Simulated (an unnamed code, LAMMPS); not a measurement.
# Gaps and forces of glassy 59SiO2-41ZnO (mol %) (140 atoms) up the ladder of functionals, part 3 of 4

Wanted: a ladder of functionals for glassy 59SiO2-41ZnO (mol %) (140 atoms) at one geometry.

unnamed code; Kohn-Sham DFT, PBE, PAW (set soft_2), plane waves.

The cell: 32 Si, 22 Zn and 86 O. The quench rate of 50 K/ps is orders of magnitude faster than experiment. The network of bonds at the start is that of the classical potential that made the cell. The Brillouin zone is sampled at Γ only, in a cell whose shortest periodic width is 12 Å.

So far. Step 6 (Functional LDA): Forces differ from the reference by 146 meV/Å r.m.s., 16 % of their size; the pressure by -8.3 GPa and the gap by -0.12 eV. Step 7 (Functional PBE0): Forces differ from the reference by 166 meV/Å r.m.s., 19 % of their size; the pressure by -4.8 GPa and the gap by +2.5 eV. It took 22 min and 20 cycles; the reference's time can't be set against it, since the two runs asked for unlike analyses.

## 8. Functional PBEsol

PBEsol restores the gradient expansion of exchange for slowly varying densities and usually gives shorter bonds in solids than PBE.

This step: Kohn-Sham DFT, PBEsol, PAW (set soft_2), plane waves (unnamed code).

Contents of input.yaml:

```yaml
crystal:
  lattice:
    - [12.24528, 0.0, 0.0]
    - [0.0, 12.24528, 0.0]
    - [0.0, 0.0, 12.24528]
  atoms:
    [... the 140 atom lines of step 3 ...]
kpoints:
  mp_grid: { grid: [1, 1, 1] }
hamiltonian:
  xc: pbesol
scf:
  occupations: { method: gaussian, width: 0.025 }
output:
  forces: true
  stress: true
  populations: true
  dos:
    method: { smearing: { sigma: 0.08 } }
    de: 0.1
    projected: { site_lists: { O: [O], Si: [Si], Zn: [Zn] } }
  eigenvalues: true
```

Started as:

```sh
$ dft run input.yaml --threads 4 --pin off --max-ram 15872MiB --backend cpu --events-out ev --progress --plain --runs-dir out
```

Numbers of over 12 decimals in the logs are rounded to 6 here.

The log of the run:

```text
[...]
Crystal: 140 atoms, lattice volume = 1836.142 Å³
Basis set: ecut = 420 eV, 35825 PW (Γ), exchange–correlation on 180×180×180 points (8 copies of the dense FFT grid, shifted against one another)
Bands: 594, of which v1, the nominal top of the filled ones, is band 454 counted from 1 (453 counted from 0)
Symmetry: 1 space group operations
[...]
k-points: 1
[...]
SCF iter   1: F=—  HF=-140399.882483 eV  |F-HF|=—  |Δ(HF+E_count)|=         —  Δρ=1.25e-2  dr2=2.30e0  ethr=1.77e-3  ⟨swp⟩=6.0  Hψ=2593  notcnv=0  defer=46
[...]
SCF iter  10: F=—  HF=-140399.213494 eV  |F-HF|=—  |Δ(HF+E_count)|=   6.96e-7  Δρ=3.33e-6  dr2=1.81e-7  ethr=1.10e-11  ⟨swp⟩=14.0  Hψ=3440  notcnv=0
SCF iter  11: F=-140399.213494 eV  HF=-140399.213494 eV  |F-HF|=7.60e-9  |Δ(HF+E_count)|=   7.19e-8  Δρ=1.76e-6  dr2=5.15e-8  ethr=1.10e-11  ⟨swp⟩=4.0  Hψ=1832  notcnv=0
SCF 1 converged in 11 iterations: F = -140399.213494 eV  dr2 = 5.15e-8
[...]
SCF converged after 11 iterations
Free energy (F): -140399.213494 eV
[...]
Internal energy: -140399.213494 eV  (E = F + TS)
E sigma→0 (E₀):  -140399.213494 eV
Fermi energy:    5.376638 eV
[...]
Σ components = -140399.213494   (vs F -140399.213494, Δ=0.00e0)
--- Forces (eV/Å), atoms counted from 1 ---
  atom   1  Si     1.50661202    -1.99931513     0.04247861
  atom   2  Si     1.49633046    -0.48744513    -1.39697880
  atom   3  Si    -0.87809021    -0.20766071     0.49081695
  atom   4  Si    -0.67312470    -0.73052231    -0.77698105
[...]
atom 140  O     -1.16314053     0.76892854     2.16299309
  max |Σ_I F_I| component: 5.13e-5 eV/Å
--- Stress (GPa, compression-positive) ---
        2.416521      -0.831406      -0.810059
       -0.831407       2.454727      -0.827749
       -0.810059      -0.827749       2.328521
  P = ⅓ Tr σ = 2.3999 GPa (23.999 kbar)
--- Band table (eV) ---
[...]
--- Löwdin populations: 140 sites ---
  site symbol       q [e]
     0     Si      2.2596
     1     Si      2.3039
     2     Si      2.2626
[...]
139      O      6.9861
  spilling = 0.011525 (of n_electrons = 908.000000)
```

Wall time 69 s (4 threads of Arm Neoverse V1, shared host); peak memory 3 GiB; 4.5 min of CPU time.

Forces differ from the reference by 68 meV/Å r.m.s., 7.6 % of their size; the pressure by -3.7 GPa and the gap by -0.062 eV.

## 9. Functional B3LYP

B3LYP mixes in a fifth of exact exchange at all ranges, with LYP correlation.

This step: Kohn-Sham DFT, B3LYP, PAW (set soft_2), plane waves (unnamed code).

Edit input.yaml of step 8 so:

```diff
@@ -10,3 +10,3 @@
 hamiltonian:
-  xc: pbesol
+  xc: b3lyp
 scf:
```

The log of the run:

```text
[...]
Crystal: 140 atoms, lattice volume = 1836.142 Å³
Basis set: ecut = 420 eV, 35825 PW (Γ), exchange–correlation on 180×180×180 points (8 copies of the dense FFT grid, shifted against one another)
Bands: 594, of which v1, the nominal top of the filled ones, is band 454 counted from 1 (453 counted from 0)
Symmetry: 1 space group operations
[...]
k-points: 1
[...]
SCF iter   1: F=—  HF=-142714.083320 eV  |F-HF|=—  |Δ(HF+E_count)|=         —  Δρ=1.38e-2  dr2=2.23e0  ethr=1.77e-3  ⟨swp⟩=13.0  Hψ=3440  notcnv=0
[...]
SCF iter   5: F=—  HF=-142713.461923 eV  |F-HF|=—  |Δ(HF+E_count)|=   2.77e-4  Δρ=2.98e-4  dr2=1.49e-3  ethr=7.25e-7  ⟨swp⟩=5.0  Hψ=1258  notcnv=0  defer=1
SCF iter   6: F=-142713.461678 eV  HF=-142713.461673 eV  |F-HF|=4.81e-6  |Δ(HF+E_count)|=   2.50e-4  Δρ=7.68e-5  dr2=6.90e-5  ethr=1.64e-7  ⟨swp⟩=4.0  Hψ=1129  notcnv=0  defer=1
SCF 1 stopped early in 6 iterations: F = -142713.461678 eV  dr2 = 6.90e-5
[...]
Frozen-core exchange: fock
SCF iter   1: F=—  HF=-142768.873836 eV  |F-HF|=—  |Δ(HF+E_count)|=         —  Δρ=1.15e-2  dr2=1.44e0  ethr=7.60e-8  ⟨swp⟩=19.0  Hψ=4057  notcnv=0
[...]
SCF iter   6: F=—  HF=-142768.649222 eV  |F-HF|=—  |Δ(HF+E_count)|=   7.20e-4  Δρ=1.38e-4  dr2=3.98e-4  ethr=7.60e-8  ⟨swp⟩=4.0  Hψ=1691  notcnv=0
SCF iter   7: F=-142768.649134 eV  HF=-142768.649138 eV  |F-HF|=4.30e-6  |Δ(HF+E_count)|=   8.40e-5  Δρ=3.86e-5  dr2=2.15e-5  ethr=3.30e-8  ⟨swp⟩=3.0  Hψ=1225  notcnv=0
SCF 2 stopped early in 7 iterations: F = -142768.649134 eV  dr2 = 2.15e-5
[...]
hybrid outer 1: dexx = +2.989e-1 eV, tail = 4.24e-4 eV
Frozen-core exchange: fock
SCF iter   1: F=—  HF=-142768.642476 eV  |F-HF|=—  |Δ(HF+E_count)|=         —  Δρ=3.99e-5  dr2=1.95e-5  ethr=2.33e-7  ⟨swp⟩=16.0  Hψ=1600  notcnv=0
[...]
SCF iter   5: F=—  HF=-142768.642487 eV  |F-HF|=—  |Δ(HF+E_count)|=   2.25e-7  Δρ=2.66e-6  dr2=1.12e-7  ethr=7.57e-12  ⟨swp⟩=9.0  Hψ=1725  notcnv=0  defer=16
SCF iter   6: F=-142768.642487 eV  HF=-142768.642487 eV  |F-HF|=7.36e-9  |Δ(HF+E_count)|=   2.52e-8  Δρ=7.03e-7  dr2=7.42e-9  ethr=7.57e-12  ⟨swp⟩=5.0  Hψ=1292  notcnv=0  defer=10
SCF 3 converged in 6 iterations: F = -142768.642487 eV  dr2 = 7.42e-9
[...]
Free energy (F): -142768.642486 eV
Frozen-core exchange: fock
[...]
Internal energy: -142768.642486 eV  (E = F + TS)
E sigma→0 (E₀):  -142768.642486 eV
Fermi energy:    5.308126 eV
[...]
Σ components = -142768.642486   (vs F -142768.642486, Δ=0.00e0)
--- Forces (eV/Å), atoms counted from 1 ---
  atom   1  Si     1.36303891    -2.00620914     0.02717027
  atom   2  Si     1.43554561    -0.45398013    -1.29928028
  atom   3  Si    -0.86193240    -0.27762306     0.48166167
  atom   4  Si    -0.74715721    -0.73663356    -0.71037563
[...]
atom 140  O     -0.97069327     0.61324319     1.65306917
  max |Σ_I F_I| component: 1.18e-4 eV/Å
--- Stress (GPa, compression-positive) ---
        3.455363      -0.759621      -0.877176
       -0.759619       3.535056      -0.953766
       -0.877176      -0.953767       3.451276
  P = ⅓ Tr σ = 3.4806 GPa (34.806 kbar)
--- Band table (eV) ---
[...]
--- Löwdin populations: 140 sites ---
  site symbol       q [e]
     0     Si      2.1657
     1     Si      2.2077
     2     Si      2.1690
[...]
139      O      7.0405
  spilling = 0.010980 (of n_electrons = 908.000000)
```

The job ended after 19 min (4 threads; peak memory 8.2 GiB).

Forces differ from the reference by 172 meV/Å r.m.s., 19 % of their size; the pressure by -2.6 GPa and the gap by +2.0 eV. It took 19 min and 19 cycles; the reference's time can't be set against it, since the two runs asked for unlike analyses.

## 10. Cost against change

Each row is set against the plane-wave reference (Kohn-Sham DFT, PBE, PAW (set soft_2), plane waves; r.m.s. force component 0.889 eV/Å). Times are for 4 threads of Arm Neoverse V1, shared host. The reference's time includes grids, which some other runs skip.

| run | Δ force, r.m.s. (meV/Å) | share of r.m.s. force (%) | Δ pressure (GPa) | Δ gap (eV) | cycles | time | host memory (GiB) |
| --- | --- | --- | --- | --- | --- | --- | --- |
| reference | - | - | - | - | 10 | 70 s | 3.0 |
| functional HSE06 | 165 | 18.5 | -4.64 | 1.74 | 21 | 22 min | 8.2 |
| functional r2SCAN (500 eV) | 111 | 12.4 | -5.16 | 0.513 | 11 | 2.2 min | 5.5 |
| functional LDA | 146 | 16.4 | -8.29 | -0.124 | 11 | 67 s | 2.8 |
| functional PBE0 | 166 | 18.7 | -4.78 | 2.49 | 20 | 22 min | 8.2 |
| functional PBEsol | 67.9 | 7.63 | -3.66 | -0.0619 | 11 | 69 s | 3.0 |
| functional B3LYP | 172 | 19.3 | -2.58 | 2.00 | 19 | 19 min | 8.2 |

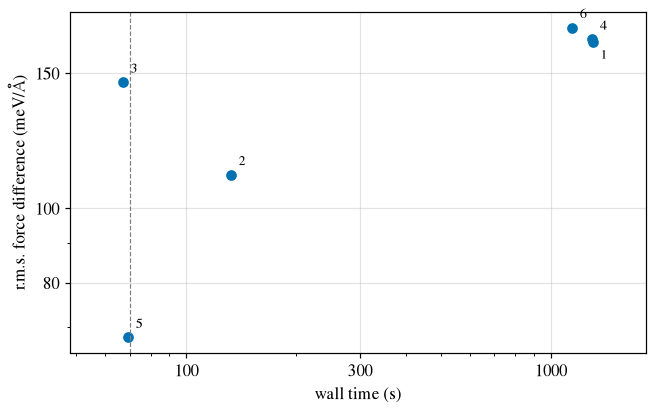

Force difference from the reference against wall time; the dashed line marks the reference's time. Points: 1 functional HSE06; 2 functional r2SCAN (500 eV); 3 functional LDA; 4 functional PBE0; 5 functional PBEsol; 6 functional B3LYP.

## 11. What the reference run shows

The comparisons rest on this run, so its electronic structure is set out here.

Neighbours are counted within 2.12 Å (O-Si), 2.48 Å (O-Zn).

Length of the force by element and coordination:

| element | coordination | atoms | mean length of the force (eV/Å) | spread | least | most |
| --- | --- | --- | --- | --- | --- | --- |
| O | all | 86 | 1.50 | 0.659 | 0.182 | 3.20 |
| O | 2 | 44 | 1.35 | 0.710 | 0.182 | 3.20 |
| O | 3 | 40 | 1.71 | 0.520 | 0.607 | 2.92 |
| O | 4 | 2 | 0.754 | 0.490 | 0.264 | 1.24 |
| Si | all | 32 | 1.41 | 0.585 | 0.226 | 2.58 |
| Zn | all | 22 | 0.974 | 0.530 | 0.155 | 2.38 |

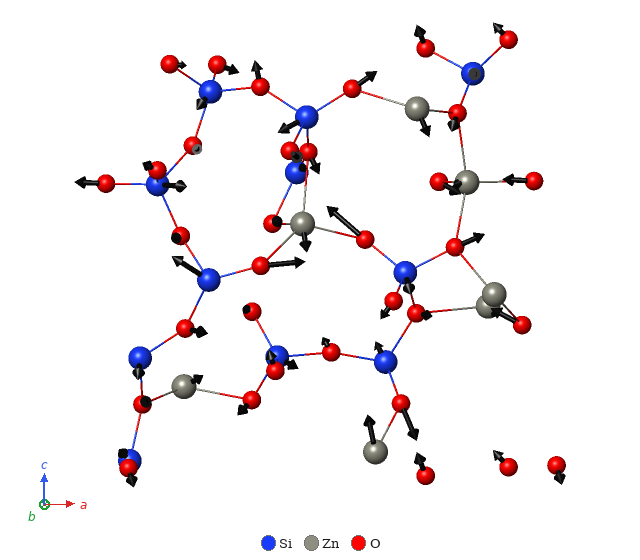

Forces as arrows; the longest in the cell is 3.20 eV/Å. Drawn is a slice 4 Å thick, seen along the normal of the ac plane. Bonds to atoms that aren't drawn are left out.

Löwdin charges by element and coordination (they lack the spilled electrons, 0.073 e an atom on average):

| element | coordination | atoms | mean charge (e) | spread | least | most |
| --- | --- | --- | --- | --- | --- | --- |
| O | all | 86 | -0.909 | 0.0997 | -1.20 | -0.792 |
| O | 2 | 44 | -0.849 | 0.0773 | -1.01 | -0.792 |
| O | 3 | 40 | -0.967 | 0.0722 | -1.05 | -0.826 |
| O | 4 | 2 | -1.10 | 0.0938 | -1.20 | -1.01 |
| Si | all | 32 | 1.73 | 0.0414 | 1.61 | 1.80 |
| Zn | all | 22 | 1.50 | 0.0157 | 1.46 | 1.53 |

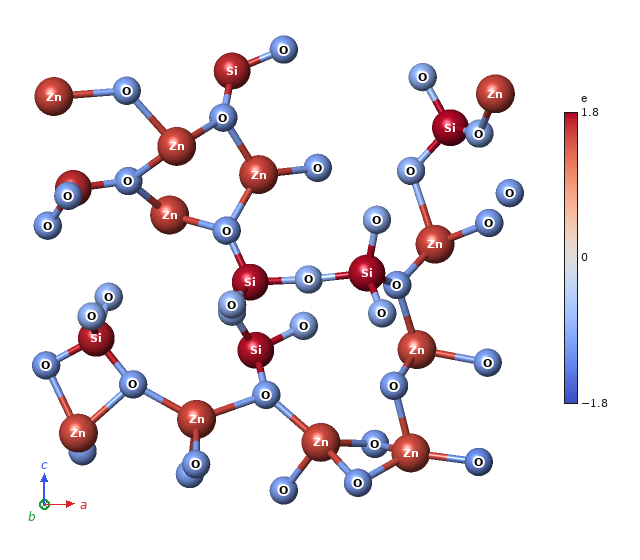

Atoms coloured by Löwdin charge. Drawn is a slice 4 Å thick, seen along the normal of the ac plane. Bonds to atoms that aren't drawn are left out.

States in the cell by windows of 1 eV, zero at the Fermi level; the larger projections on atomic orbitals stand beside the total:

| from (eV) | to (eV) | total | O p | Zn d | Si p | Zn s |
| --- | --- | --- | --- | --- | --- | --- |
| -10 | -9 | 20.7 | 14.1 | 0.8 | 1.8 | 0.3 |
| -9 | -8 | 40.0 | 26.4 | 5.2 | 4.7 | 1.1 |
| -8 | -7 | 102.9 | 49.1 | 42.7 | 7.1 | 2.1 |
| -7 | -6 | 147.6 | 36.8 | 103.8 | 2.7 | 2.5 |
| -6 | -5 | 93.1 | 50.2 | 33.6 | 3.9 | 1.5 |
| -5 | -4 | 100.1 | 75.3 | 15.7 | 3.6 | 0.8 |
| -4 | -3 | 101.8 | 86.2 | 9.8 | 2.1 | 0.5 |
| -3 | -2 | 79.8 | 70.9 | 5.6 | 1.3 | 0.2 |
| -2 | -1 | 26.0 | 24.2 | 0.9 | 0.3 | 0.1 |
| -1 | 1 | 0.0 | 0.0 | 0.0 | 0.0 | 0.0 |
| 1 | 2 | 2.0 | 0.1 | 0.0 | 0.0 | 1.1 |
| 2 | 3 | 12.0 | 1.8 | 0.0 | 0.7 | 6.2 |
| 3 | 4 | 16.1 | 2.4 | 0.1 | 1.2 | 8.3 |
| 4 | 5 | 20.5 | 2.4 | 0.0 | 2.5 | 6.7 |

The curve was stored every 0.10 eV, coarse against its broadening of 0.08 eV, so these counts are rough.

Between -23 and -10 eV lie 196 more states.

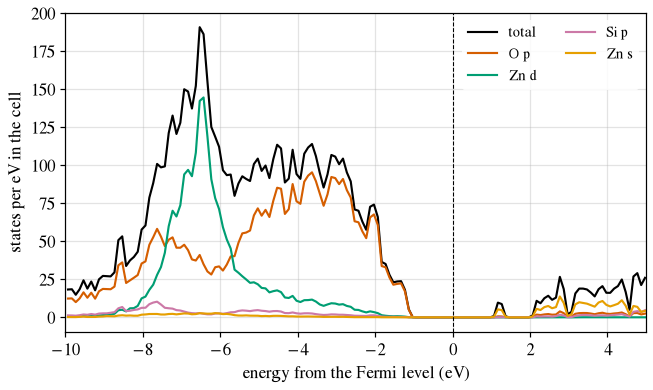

Total and projected density of states, with the broadening of the input.

The levels nearest the highest filled one (over half full), pooled over k-points and spins:

| level less the highest filled one (eV) | occupation |
| --- | --- |
| -0.454 | 2 |
| -0.341 | 2 |
| -0.262 | 2 |
| -0.172 | 2 |
| -0.0972 | 2 |
| 0 | 2 |
| 2.43 | 0 |
| 3.42 | 0 |
| 3.61 | 0 |
| 3.75 | 0 |
| 3.93 | 0 |
| 4.02 | 0 |

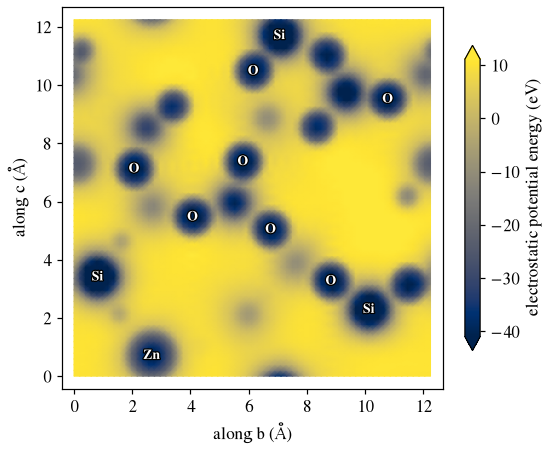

Electrostatic potential energy in the bc plane at fractional x = 0.386, with atoms of Si and Zn and O within 0.2 Å of it. With pseudopotentials it is smooth inside the atoms' cores, unlike the true potential.

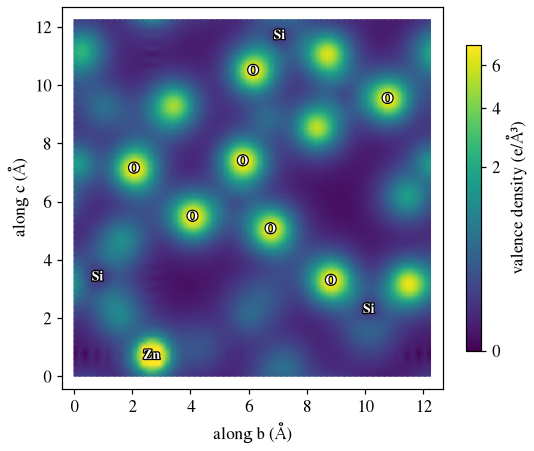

Valence density in the bc plane at fractional x = 0.386, with atoms of Si and Zn and O within 0.2 Å of it. It is the smooth field of the valence electrons, not physical close to the nuclei. The colour scale is stretched toward low values.

Mean Löwdin charges: O -0.91, Si +1.73, Zn +1.50 e (they miss 1.1 % of the electrons, so they add up to more than the cell's charge). The largest share in the top eV of filled states is O p (94 % of the projected weight), and in the lowest eV of empty states Zn s (56 % of the projected weight).

(Part 3 of 4 ends here.)

[Logs are printed without paths, hosts, clocks, repeated set-up lines and the standing remarks that a program may print on its own settings, such as how far it seeks lower states.]

[Hosts, paths, dates, database ids (printed as entryN), source tags and the programs' standing remarks are cut or masked in the printed files.]
